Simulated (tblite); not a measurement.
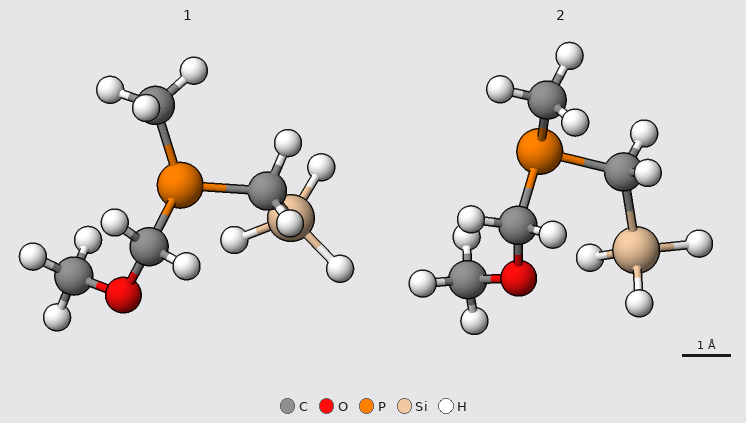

Two geometries of C$_{4}$H$_{13}$OPSi, drawn at one scale. One is the start of a relaxation, the other its converged end. Style: ball-and-stick. Shown at a tilt.

The calculation used GFN2-xTB geometry optimisation, gas phase in tblite. 

Question: Which one is relaxed?

Answer: Structure 2 is the relaxed one. An H atom moves most after the best rigid fit: 2.93 Å. Largest moves by element: H 2.93 Å, Si 1.03 Å, C 0.84 Å, O 0.80 Å, P 0.80 Å. Some distances before and after: C–Si 1.860 → 1.914 Å, C–H 1.127 → 1.090 Å, C–O 1.375 → 1.404 Å, H–Si 1.495 → 1.473 Å. Among the angles between lasting bonds that change: C–P–C 112.1° → 96.4°, C–P–C 110.2° → 96.4°, C–P–C 112.0° → 100.0°. Among other motions, groups turn about C–Si by about 75°, C–P by about 70°, C–P by about 45°. The energy falls by 1.233 eV in 241 geometry steps.

The GFN2-xTB geometry optimisation behind this (20 atoms in its input) took 3.3 s on one thread of Arm Neoverse N1, with a peak memory of 0.18 GiB. The host was shared with other jobs, which can slow a run.
